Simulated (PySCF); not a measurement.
**C5H7F3O: runs on many settings**

Which settings matter for C5H7F3O (`C[C@@H]1[C@H](F)[C@@H]1OC(F)F`), and how do bad ones show?

Programs: PySCF 2.14.0, with density-fitted response routines of our own. Each step states its level of theory. These are calculated values for one molecule in the gas phase, unless marked as measured. Atoms count from 0, in the outputs and in this text.

## 1. The molecule as given

16 atoms, charge 0, multiplicity 1; geometry from: GFN2-xTB.

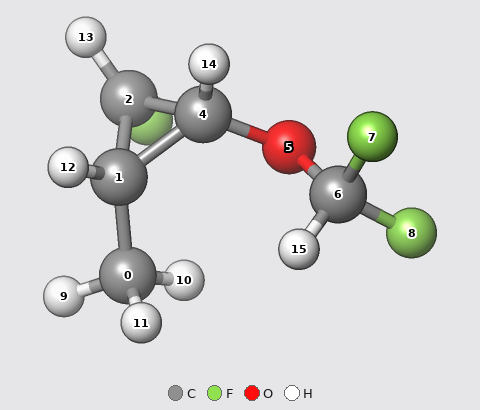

As it starts; carbon grey, fluorine green, oxygen red, hydrogen white, atoms numbered.

## 2. Shielding tensors: B97-D/pcSseg-1

The job: settings as JSON, then the geometry in Å.

```
{"job": {"kind": "nmr", "xc": "B97-D", "basis": "pcSseg-1", "pop": true, "scf": {"level_shift": 2.0, "diis": false, "max_cycle": 89}}, "charge": 0, "multiplicity": 1}
C     -1.503404    -0.816884    -0.261855
C     -1.000397     0.420552     0.441125
C     -0.632851     1.621088    -0.384802
F     -0.743717     1.530035    -1.730504
C      0.449463     0.838803     0.302510
O      1.315361     0.092011    -0.512299
C      1.878345    -0.968970     0.105256
F      2.816697    -0.573669     1.011379
F      2.522179    -1.698928    -0.808934
H     -2.547661    -0.684908    -0.537898
H     -0.929377    -0.994283    -1.168158
H     -1.426824    -1.686340     0.388418
H     -1.465256     0.621694     1.398553
H     -0.857074     2.629308    -0.056895
H      0.946924     1.301055     1.150890
H      1.169991    -1.621619     0.651804
```

With the program's defaults for keys left out, this is: GIAO B97-D/pcSseg-1 NMR shielding, non-relativistic, gas phase.

Launch:

```sh
$ OMP_NUM_THREADS=1 python probes_run.py task.json out
```

The driver reads the jobs from task.json and runs them one after another.

Output:

```text
final grid: 139664 points
cycle   1  E = -568.3475782751  dE =  1.817e+00  |g| = 1.741e+00  |ddm| = 3.271e+00
cycle   2  E = -568.9285005562  dE = -5.809e-01  |g| = 5.916e-01  |ddm| = 7.229e-01
cycle   3  E = -569.0082542955  dE = -7.975e-02  |g| = 3.075e-01  |ddm| = 3.010e-01
cycle   4  E = -569.0341632954  dE = -2.591e-02  |g| = 1.944e-01  |ddm| = 2.011e-01
cycle   5  E = -569.0449661170  dE = -1.080e-02  |g| = 1.297e-01  |ddm| = 1.438e-01
cycle   6  E = -569.0499423862  dE = -4.976e-03  |g| = 8.939e-02  |ddm| = 1.030e-01
cycle   7  E = -569.0523814205  dE = -2.439e-03  |g| = 6.322e-02  |ddm| = 7.408e-02
cycle   8  E = -569.0536384265  dE = -1.257e-03  |g| = 4.576e-02  |ddm| = 5.401e-02
cycle   9  E = -569.0543151249  dE = -6.767e-04  |g| = 3.380e-02  |ddm| = 4.014e-02
cycle  10  E = -569.0546935149  dE = -3.784e-04  |g| = 2.542e-02  |ddm| = 3.045e-02
cycle  11  E = -569.0549121087  dE = -2.186e-04  |g| = 1.941e-02  |ddm| = 2.355e-02
cycle  12  E = -569.0550419285  dE = -1.298e-04  |g| = 1.502e-02  |ddm| = 1.851e-02
cycle  13  E = -569.0551208467  dE = -7.892e-05  |g| = 1.175e-02  |ddm| = 1.473e-02
cycle  14  E = -569.0551697793  dE = -4.893e-05  |g| = 9.279e-03  |ddm| = 1.184e-02
cycle  15  E = -569.0552006368  dE = -3.086e-05  |g| = 7.387e-03  |ddm| = 9.583e-03
cycle  16  E = -569.0552203834  dE = -1.975e-05  |g| = 5.921e-03  |ddm| = 7.804e-03
cycle  17  E = -569.0552331840  dE = -1.280e-05  |g| = 4.776e-03  |ddm| = 6.385e-03
cycle  18  E = -569.0552415781  dE = -8.394e-06  |g| = 3.874e-03  |ddm| = 5.243e-03
cycle  19  E = -569.0552471404  dE = -5.562e-06  |g| = 3.159e-03  |ddm| = 4.320e-03
cycle  20  E = -569.0552508617  dE = -3.721e-06  |g| = 2.587e-03  |ddm| = 3.569e-03
cycle  21  E = -569.0552533733  dE = -2.512e-06  |g| = 2.128e-03  |ddm| = 2.957e-03
cycle  22  E = -569.0552550823  dE = -1.709e-06  |g| = 1.757e-03  |ddm| = 2.456e-03
cycle  23  E = -569.0552562542  dE = -1.172e-06  |g| = 1.457e-03  |ddm| = 2.044e-03
cycle  24  E = -569.0552570636  dE = -8.093e-07  |g| = 1.212e-03  |ddm| = 1.706e-03
cycle  25  E = -569.0552576263  dE = -5.627e-07  |g| = 1.012e-03  |ddm| = 1.426e-03
cycle  26  E = -569.0552580200  dE = -3.937e-07  |g| = 8.468e-04  |ddm| = 1.195e-03
cycle  27  E = -569.0552582971  dE = -2.771e-07  |g| = 7.110e-04  |ddm| = 1.004e-03
cycle  28  E = -569.0552584932  dE = -1.961e-07  |g| = 5.986e-04  |ddm| = 8.445e-04
cycle  29  E = -569.0552586327  dE = -1.395e-07  |g| = 5.053e-04  |ddm| = 7.121e-04
cycle  30  E = -569.0552587325  dE = -9.977e-08  |g| = 4.276e-04  |ddm| = 6.016e-04
cycle  31  E = -569.0552588041  dE = -7.166e-08  |g| = 3.626e-04  |ddm| = 5.092e-04
cycle  32  E = -569.0552588558  dE = -5.170e-08  |g| = 3.082e-04  |ddm| = 4.318e-04
cycle  33  E = -569.0552588933  dE = -3.746e-08  |g| = 2.625e-04  |ddm| = 3.669e-04
cycle  34  E = -569.0552589205  dE = -2.725e-08  |g| = 2.240e-04  |ddm| = 3.122e-04
cycle  35  E = -569.0552589404  dE = -1.988e-08  |g| = 1.914e-04  |ddm| = 2.662e-04
cycle  36  E = -569.0552589550  dE = -1.457e-08  |g| = 1.639e-04  |ddm| = 2.273e-04
cycle  37  E = -569.0552589657  dE = -1.070e-08  |g| = 1.406e-04  |ddm| = 1.944e-04
cycle  38  E = -569.0552589736  dE = -7.890e-09  |g| = 1.207e-04  |ddm| = 1.665e-04
cycle  39  E = -569.0552589794  dE = -5.831e-09  |g| = 1.038e-04  |ddm| = 1.428e-04
cycle  40  E = -569.0552589837  dE = -4.324e-09  |g| = 8.944e-05  |ddm| = 1.227e-04
cycle  41  E = -569.0552589870  dE = -3.208e-09  |g| = 7.712e-05  |ddm| = 1.055e-04
cycle  42  E = -569.0552589893  dE = -2.393e-09  |g| = 6.658e-05  |ddm| = 9.085e-05
cycle  43  E = -569.0552589911  dE = -1.785e-09  |g| = 5.755e-05  |ddm| = 7.833e-05
cycle  44  E = -569.0552589925  dE = -1.338e-09  |g| = 4.979e-05  |ddm| = 6.761e-05
cycle  45  E = -569.0552589935  dE = -1.002e-09  |g| = 4.312e-05  |ddm| = 5.843e-05
cycle  46  E = -569.0552589942  dE = -7.528e-10  |g| = 3.738e-05  |ddm| = 5.054e-05
cycle  47  E = -569.0552589948  dE = -5.657e-10  |g| = 3.244e-05  |ddm| = 4.375e-05
cycle  48  E = -569.0552589952  dE = -4.270e-10  |g| = 2.817e-05  |ddm| = 3.792e-05
level shift removed, Fock matrix diagonalised once more
converged SCF energy = -569.0552589952

GIAO shielding tensors (ppm)
atom      isotropic    diamagn.    paramagn.     s11        s22        s33       span
  0 C      173.847     245.510     -71.662    163.968    175.198    182.376     18.408
  1 C      162.242     253.435     -91.193    135.092    150.960    200.673     65.581
  2 C      106.033     246.634    -140.601     53.843     82.331    181.925    128.081
  3 F      431.267     471.801     -40.535    399.871    422.665    471.264     71.393
  4 C      125.419     247.569    -122.150     82.384    104.953    188.920    106.536
  5 O      221.014     398.111    -177.097    162.234    225.186    275.623    113.388
  6 C       54.153     243.368    -189.215     34.433     57.486     70.541     36.107
  7 F      259.759     472.158    -212.398    188.866    235.464    354.949    166.083
  8 F      261.223     469.281    -208.058    178.431    276.472    328.765    150.333
  9 H       30.384      28.049       2.335     25.256     27.848     38.048     12.791
 10 H       30.276      30.890      -0.614     26.156     30.042     34.629      8.473
 11 H       30.559      30.132       0.427     25.952     28.608     37.116     11.163
 12 H       30.918      32.054      -1.136     24.877     27.907     39.971     15.095
 13 H       27.243      30.458      -3.215     21.780     26.648     33.300     11.520
 14 H       28.343      31.258      -2.915     21.839     28.310     34.880     13.041
 15 H       25.177      30.461      -5.284     21.676     25.714     28.142      6.465
```

It took 2.8 min on 1 thread of Arm Neoverse N1, shared host; peak memory 0.74 GiB.

Despite no DIIS and a large level shift, the SCF converged in 48 cycles.

The references, computed at this level on geometries of the same kind, shield at (ppm): ¹H TMS 31.85, ¹³C TMS 181.8, ¹⁹F CFCl3 148.0, ¹⁷O H2O 332.1. Their shielding less the atom's gives the shift. The references are single molecules in the gas phase, so shifts against H2O, NH3, PH3, H3PO4 or CFCl3 are not on the usual liquid scales and can be off by tens of ppm. Atoms listed in one row are averaged.

| atoms | environment | σ (ppm) | δ (ppm) |
| --- | --- | --- | --- |
| C6 | sp3 CH bonded to 2 F and O | 54.2 | 127.6 |
| C2 | three-membered-ring carbon bearing a halogen | 106.0 | 75.7 |
| C4 | three-membered-ring carbon | 125.4 | 56.3 |
| C1 | three-membered-ring carbon | 162.2 | 19.5 |
| C0 | methyl carbon | 173.8 | 7.9 |
| H15 | hydrogen on an sp3 CH bonded to 2 F and O | 25.18 | 6.67 |
| H13 | hydrogen on a three-membered-ring carbon bearing a halogen | 27.24 | 4.61 |
| H14 | hydrogen on a three-membered-ring carbon | 28.34 | 3.51 |
| H9, H10, H11 | hydrogen on a methyl carbon | 30.41 | 1.44 |
| H12 | hydrogen on a three-membered-ring carbon | 30.92 | 0.93 |
| F7 | fluorine of a CF2 group | 259.8 | -111.8 |
| F8 | fluorine of a CF2 group | 261.2 | -113.2 |
| F3 | fluorine on an sp3 carbon | 431.3 | -283.3 |
| O5 | ether oxygen | 221.0 | 111.1 |

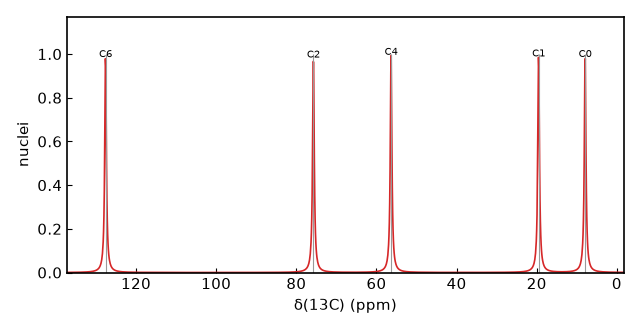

¹³C lines at the computed shifts, without couplings. Lines are broadened to a width of 0.48 ppm (Lorentzian).

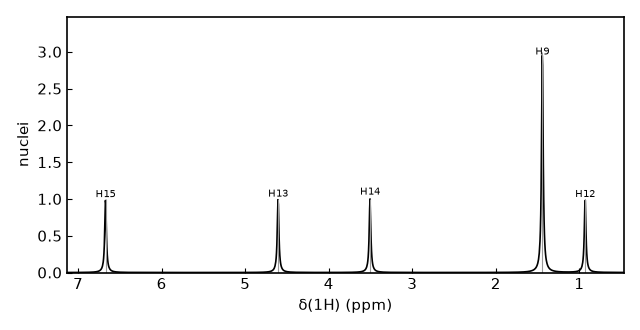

¹H lines at the computed shifts, without couplings. Lines are broadened to a width of 0.02 ppm (Lorentzian).

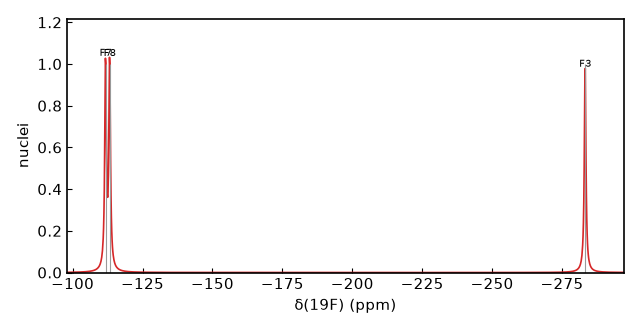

¹⁹F lines at the computed shifts, without couplings. Lines are broadened to a width of 0.69 ppm (Lorentzian).

The run also stored atomic charges by several schemes (e):

| atoms | Mulliken | IAO | Hirshfeld | ESP fit |
| --- | --- | --- | --- | --- |
| C0 | -0.11 | -0.41 | -0.10 | -0.34 |
| C1 | -0.32 | -0.17 | -0.04 | -0.04 |
| C2 | 0.28 | 0.16 | 0.05 | 0.11 |
| F3 | -0.28 | -0.29 | -0.09 | -0.17 |
| C4 | 0.09 | 0.02 | 0.02 | -0.09 |
| O5 | -0.42 | -0.34 | -0.12 | -0.20 |
| C6 | 0.68 | 0.60 | 0.20 | 0.41 |
| F7 | -0.30 | -0.31 | -0.12 | -0.21 |
| F8 | -0.26 | -0.28 | -0.10 | -0.18 |

ESP fit charges:

C0 -0.34; C1 -0.04; C2 0.11; F3 -0.17; C4 -0.09; O5 -0.20; C6 0.41; F7 -0.21; F8 -0.18; H9 0.12; H10 0.12; H11 0.11; H12 0.08; H13 0.09; H14 0.12; H15 0.07

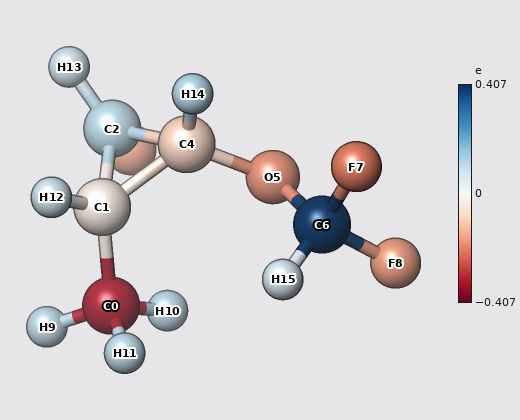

ESP fit charges, as colours on the atoms.

Mayer bond orders: C0–C1 1.04, C1–C2 0.91, C2–F3 0.97, C2–C4 0.92, C4–O5 0.91, O5–C6 1.05, C6–F7 0.97, C6–F8 1.04, C4–C1 0.90.

Ring of atoms C1, C2, C4: NICS(0) -32.8, NICS(1) -7.1, NICS(1)zz -15.4 ppm (means of both faces; NICS(1) differs between them: -4.6 and -9.6). The ring holds saturated atoms, so no π current runs round it: these values come from its σ bonds, any local π bonds and neighbouring rings, and say nothing of aromaticity.

The two faces differ (NICS(1)zz -7.8 and -23.1 ppm, in the same order).

In rings of three or four atoms NICS is ruled by the nearby σ bonds, so it says little on aromaticity.

## 3. TDDFT and polarisability: PBE0/6-31G-J

Same as in step 2 but for these lines:

```diff
@@ -1,2 +1,2 @@
-{"job": {"kind": "nmr", "xc": "B97-D", "basis": "pcSseg-1", "pop": true, "scf": {"level_shift": 2.0, "diis": false, "max_cycle": 89}}, "charge": 0, "multiplicity": 1}
+{"job": {"kind": "uv", "xc": "PBE0", "basis": "6-31G-J", "nstates": 6, "ntriplets": 0, "tda": false, "grid": 0, "scf": {"max_cycle": 97}}, "charge": 0, "multiplicity": 1}
 C     -1.503404    -0.816884    -0.261855
```

Level: PBE0/6-31G-J.

Output:

```text
KeyError: 'Element f (Z=9) not found in basis 6-31G-J version 0'
```

Run time: 0.02 s. Hardware: 1 thread of Arm Neoverse N1, shared host.

**What went wrong.** The basis 6-31G-J has no functions for an element of the molecule, so the input was refused before any integral. The remedy is to choose a basis that covers all elements.

[end of part 1 of 2]
